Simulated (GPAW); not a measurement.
# ScI3 monolayer: work function by functional and basis, part 2 of 2

Wanted: work functions and dipole of ScI3 monolayer, with the cost of each level. Where a layer proves gapped, the work function hangs on where the smearing puts the Fermi level, and the band edges take its place.

GPAW 26.7.0; GPAW, PAW setups; layer in a repeated cell with vacuum, relaxation of atoms and in-plane cell (the session's first sound run).

So far, upper work function (eV): step 3 (plane waves, PBE) 5.25; step 4 (revPBE) 5.14; step 5 (LDA) 5.51; step 6 (RPBE) 5.14.

**7. Self-consistent run: xc = "vdW-DF2"**

Level of this step: GPAW, PAW setups; slab in vacuum (GPAW).

The same geometry under vdW-DF2, to see how far the functional moves the levels against the vacuum (the van der Waals functionals take revPBE setups).

run.py

```python
import json
import numpy as np
from ase import Atoms
from gpaw import GPAW, PW

slab = Atoms(
    ['I', 'I', 'I', 'Sc', 'Sc', 'I', 'I', 'I'],
    positions=[
        [4.71916, -0.00000, 8.00000],
        [-2.35958, 4.08691, 8.00000],
        [1.31474, 2.27719, 8.00000],
        [-0.00000, 4.24274, 9.68137],
        [3.67432, 2.12137, 9.68137],
        [2.62948, 0.00000, 11.36274],
        [-1.31474, 2.27719, 11.36274],
        [2.35958, 4.08691, 11.36274]],
    cell=[[7.34864, -0.0, 0.0], [-3.67432, 6.36411, 0.0], [0.0, 0.0, 19.3627]],
    pbc=[True, True, False])

slab.calc = GPAW(mode=PW(400), xc='vdW-DF2', kpts={'size': (6, 6, 1), 'gamma': True},
                 occupations={'name': 'fermi-dirac', 'width': 0.05}, nbands='160%',
                 convergence={'density': 1e-05}, maxiter=200,
                 poissonsolver={'dipolelayer': 'xy'},
                 symmetry={'tolerance': 1e-3}, txt='slab.txt')
result = {}
energy = slab.get_potential_energy()
fermi = slab.calc.get_fermi_level()
v = slab.calc.get_electrostatic_potential().mean((0, 1)) - fermi
n = slab.calc.get_pseudo_density().mean((0, 1))
L = slab.cell[2, 2]
z = np.arange(len(v)) * L / len(v)
low, high = slab.positions[:, 2].min(), slab.positions[:, 2].max()
below, above = np.interp([low - 5.8, high + 5.8], z, v)
slopes = [np.interp(x, z, np.gradient(v, z)) for x in (low - 5.8, high + 5.8)]
eps = np.array([[slab.calc.get_eigenvalues(k, s) for k in range(len(slab.calc.get_ibz_k_points()))]
                for s in range(slab.calc.get_number_of_spins())]) - fermi
top, bottom = eps[eps < 0].max(), eps[eps > 0].min()
dipole = slab.get_dipole_moment()[2]
print(f'energy {energy:.4f} eV, Fermi level {fermi:.4f} eV, dipole {dipole:.5f} e A')
print(f'potential 5.8 A off the faces, from the Fermi level: lower {below:.4f} eV, upper {above:.4f} eV')
print(f'slope of the potential there: lower {slopes[0]:.5f}, upper {slopes[1]:.5f} eV/A')
print(f'nearest levels on the mesh: {top:.4f} and {bottom:.4f} eV')
print('magnetic moment', round(slab.get_magnetic_moment(), 3))
result.update(energy=energy, fermi=fermi, dipole=dipole, below=below, above=above, slopes=slopes, edges=[top, bottom],
              z=z.tolist(), v=v.tolist(), n=n.tolist(), positions=slab.positions.tolist(),
              forces=slab.get_forces(apply_constraint=False).tolist(), moments=slab.get_magnetic_moments().tolist())
json.dump(result, open('result.json', 'w'))
```

Launch:

```
> OMP_NUM_THREADS=1 OPENBLAS_NUM_THREADS=1 python run.py
```

What it wrote:

```text
energy -736.1133 eV, Fermi level -2.5808 eV, dipole 0.00190 e A
potential 5.8 A off the faces, from the Fermi level: lower 5.5887 eV, upper 5.5833 eV
slope of the potential there: lower -0.00006, upper 0.00006 eV/A
nearest levels on the mesh: -1.0334 and 1.1257 eV
magnetic moment 0.0
```

It took 4 min on 1 thread of Arm Neoverse V1, shared host; peak memory 0.98 GiB.

This step gave:

```yaml
dipole_along_the_normal: 0.001897 e·Å
levels_nearest_the_fermi_level_on_the_mesh: -1.033, 1.126 eV from the Fermi level
upper_work_function: 5.583 eV
lower_work_function: 5.589 eV
upper_ionisation_energy: 6.617 eV
```

Table of electrostatic potential energy of an electron (without an applied field's), less the Fermi level, planar mean by z:

```csv
z (Å),"electrostatic potential energy of an electron (without an applied field's), less the Fermi level, planar mean (eV)"
0,5.59
1,5.59
2,5.59
3,5.59
4,5.59
5,5.58
6,5.43
7,2.83
8,-13.3
9,-1.04
10,-2.52
11,-8.55
12,-1.72
13,5.13
14,5.56
15,5.58
16,5.58
17,5.58
18,5.58
19,5.58
```

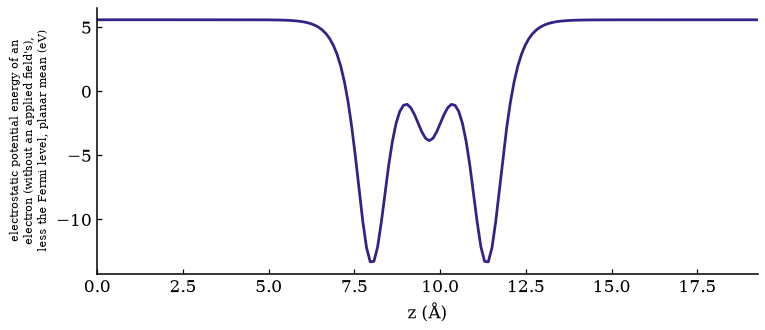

Electrostatic potential energy of an electron (without an applied field's), less the Fermi level, planar mean, plotted against z.

The highest filled level lies 1.03 eV under the Fermi level, so the ionisation energy from the upper face is 5.583 + 1.03 = 6.617 eV, against 6.335 eV in the base run.

**8. OptPBE vdW: xc = "optPBE-vdW"**

The same geometry under optPBE-vdW, to see how far the functional moves the levels against the vacuum (the van der Waals functionals take revPBE setups).

Edit run.py of step 7 so:

```diff
@@ -19,3 +19,3 @@
 
-slab.calc = GPAW(mode=PW(400), xc='vdW-DF2', kpts={'size': (6, 6, 1), 'gamma': True},
+slab.calc = GPAW(mode=PW(400), xc='optPBE-vdW', kpts={'size': (6, 6, 1), 'gamma': True},
                  occupations={'name': 'fermi-dirac', 'width': 0.05}, nbands='160%',
```

What it wrote:

```text
energy -133.5573 eV, Fermi level -2.5122 eV, dipole 0.00190 e A
potential 5.8 A off the faces, from the Fermi level: lower 5.4728 eV, upper 5.4674 eV
slope of the potential there: lower -0.00004, upper 0.00004 eV/A
nearest levels on the mesh: -1.0598 and 1.1803 eV
magnetic moment 0.0
```

It took 4.1 min on 1 thread; peak memory 0.98 GiB.

This step gave:

```yaml
dipole_along_the_normal: 0.001896 e·Å
levels_nearest_the_fermi_level_on_the_mesh: -1.060, 1.180 eV from the Fermi level
upper_work_function: 5.467 eV
lower_work_function: 5.473 eV
upper_ionisation_energy: 6.527 eV
```

The highest filled level lies 1.06 eV under the Fermi level, so the ionisation energy from the upper face is 5.467 + 1.06 = 6.527 eV, against 6.335 eV in the base run.

**9. Real-space grid: mode = "fd"**

A real-space grid is a second complete basis, so it checks the plane-wave result.

Edit run.py of step 8 so:

```diff
@@ -3,3 +3,3 @@
 from ase import Atoms
-from gpaw import GPAW, PW
+from gpaw import GPAW
 
@@ -19,3 +19,3 @@
 
-slab.calc = GPAW(mode=PW(400), xc='optPBE-vdW', kpts={'size': (6, 6, 1), 'gamma': True},
+slab.calc = GPAW(mode='fd', h=0.18, xc='PBE', kpts={'size': (6, 6, 1), 'gamma': True},
                  occupations={'name': 'fermi-dirac', 'width': 0.05}, nbands='160%',
```

What it wrote:

```text
energy -28.4936 eV, Fermi level -5.2813 eV, dipole 0.00139 e A
potential 5.8 A off the faces, from the Fermi level: lower 5.2840 eV, upper 5.2786 eV
slope of the potential there: lower -0.00000, upper 0.00000 eV/A
nearest levels on the mesh: -1.0558 and 1.1994 eV
magnetic moment 0.0
```

It took 12 min on 1 thread; peak memory 1.8 GiB.

Numbers from this step:

| Quantity | Value |
| --- | --- |
| dipole along the normal | 0.001390 e·Å |
| levels nearest the Fermi level on the mesh | -1.056, 1.199 eV from the Fermi level |
| upper work function | 5.279 eV |
| lower work function | 5.284 eV |
| upper ionisation energy | 6.334 eV |

The highest filled level lies 1.06 eV under the Fermi level, so the ionisation energy from the upper face is 5.279 + 1.06 = 6.334 eV, against 6.335 eV in the base run.

**10. Atomic orbitals: mode = "lcao"**

Atom-centred orbitals end a few angstrom from the surface, which tests how much the density's tail matters.

Edit run.py of step 9 so:

```diff
@@ -19,4 +19,4 @@
 
-slab.calc = GPAW(mode='fd', h=0.18, xc='PBE', kpts={'size': (6, 6, 1), 'gamma': True},
-                 occupations={'name': 'fermi-dirac', 'width': 0.05}, nbands='160%',
+slab.calc = GPAW(mode='lcao', basis='dzp', h=0.18, xc='PBE', kpts={'size': (6, 6, 1), 'gamma': True},
+                 occupations={'name': 'fermi-dirac', 'width': 0.05}, nbands='120%',
                  convergence={'density': 1e-05}, maxiter=200,
```

What it wrote:

```text
energy -26.7664 eV, Fermi level -5.0237 eV, dipole 0.00139 e A
potential 5.8 A off the faces, from the Fermi level: lower 5.0264 eV, upper 5.0210 eV
slope of the potential there: lower -0.00000, upper -0.00000 eV/A
nearest levels on the mesh: -1.0597 and 1.1472 eV
magnetic moment 0.0
```

The job ended after 68 s (1 thread; peak memory 0.62 GiB).

This step gave:

```yaml
levels_nearest_the_fermi_level_on_the_mesh: -1.060, 1.147 eV from the Fermi level
upper_work_function: 5.021 eV
lower_work_function: 5.026 eV
upper_ionisation_energy: 6.081 eV
```

The highest filled level lies 1.06 eV under the Fermi level, so the ionisation energy from the upper face is 5.021 + 1.06 = 6.081 eV, against 6.335 eV in the base run.

**11. Cost and result by level**

Times are for 1 thread of Arm Neoverse V1, shared host. The runs compared:

```csv
no.,run,upper ionisation energy (eV),time,memory (GiB)
1,pw,6.335,2.6 min,0.44
2,revPBE,6.267,2.7 min,0.44
3,LDA,6.536,2.5 min,0.44
4,RPBE,6.275,2.7 min,0.44
5,vdW DF2,6.617,4 min,0.98
6,optPBE vdW,6.527,4.1 min,0.98
7,fd,6.334,12 min,1.8
8,lcao,6.081,68 s,0.62
```

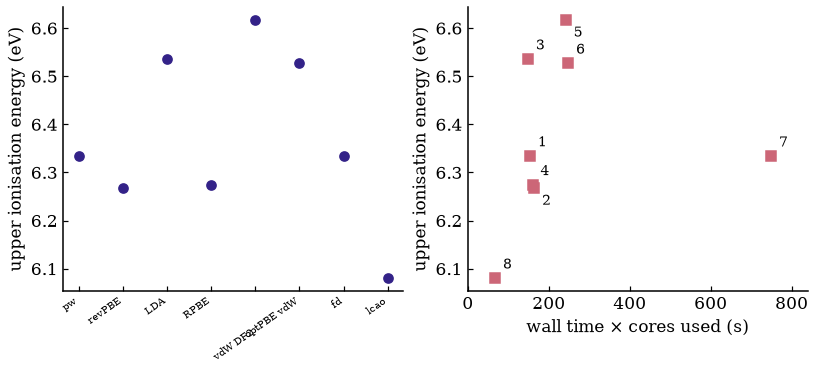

The series as plots; the last panel sets the first result against cost, with the runs numbered as in the table.

**12. Side by side**

Results and costs are gathered.

This step: comparison of work functions, dipole and cost (GPAW 26.7.0).

Ladder, by row:

```csv
step,code,"work function, upper (eV)","work function, lower (eV)",dipole (e Å),wall time (s),peak memory (GiB),threads
pw,GPAW,5.249,5.254,0.0019,154.3,0.44,1
revPBE,GPAW,5.14,5.145,0.001896,164.6,0.44,1
LDA,GPAW,5.512,5.517,0.001915,149.3,0.44,1
RPBE,GPAW,5.14,5.146,0.001895,160.4,0.44,1
vdW-DF2,GPAW,5.583,5.589,0.001897,242.7,0.98,1
optPBE-vdW,GPAW,5.467,5.473,0.001896,248.6,0.98,1
fd,GPAW,5.279,5.284,0.00139,749.9,1.84,1
lcao,GPAW,5.021,5.026,0.00139,68.03,0.62,1
```

**13. Summary of results**

```
work function, upper and lower face (Fermi level placed in the gap by the smearing) : 5.249 and 5.254 eV
ionisation energy from the upper face (highest filled level on the mesh)            : 6.33 eV
electron affinity from the upper face (lowest empty Kohn-Sham level on the mesh)    : 4.08 eV
dipole along the normal                                                             : 0.0019 e Å, near the numerical noise
```

What this shows: With plane waves and PBE the ionisation energy from the upper face is 6.33 eV and the Kohn-Sham electron affinity 4.08 eV. The levels nearest the Fermi level on the mesh lie 2.26 eV apart, so the slab is gapped there: the smearing puts the Fermi level inside the gap, and from either face the ionisation energy is the work function plus 1.1 eV. Both are Kohn-Sham levels on the mesh, and semilocal gaps are too small, so the affinity tends to come out too large and the ionisation energy too small. Work functions of a gapped slab move with the place of the Fermi level in the gap; over the runs without a planted fault the highest filled level on the mesh lies 6.08 (lcao) to 6.62 eV (vdW-DF2) under the upper vacuum level. The starting lattice was a guess from atomic radii; the relaxation moved it by -4 %. With elements this heavy, spin-orbit coupling can move band edges by tenths of an eV. The small printed dipole stands for a step of -7.4 meV from the lower to the upper face, and the probes find -5.4 meV; values this small are near the numerical noise of both. The layer's cell and atoms come from the relaxation; spin-orbit coupling and temperature are left out.

[Logs are printed without paths, hosts, clocks, repeated set-up lines and the standing remarks that a program may print on its own settings, such as how far it seeks lower states.]

[Hosts, paths, dates, database ids (printed as entryN), source tags and the programs' standing remarks are cut or masked in the printed files.]
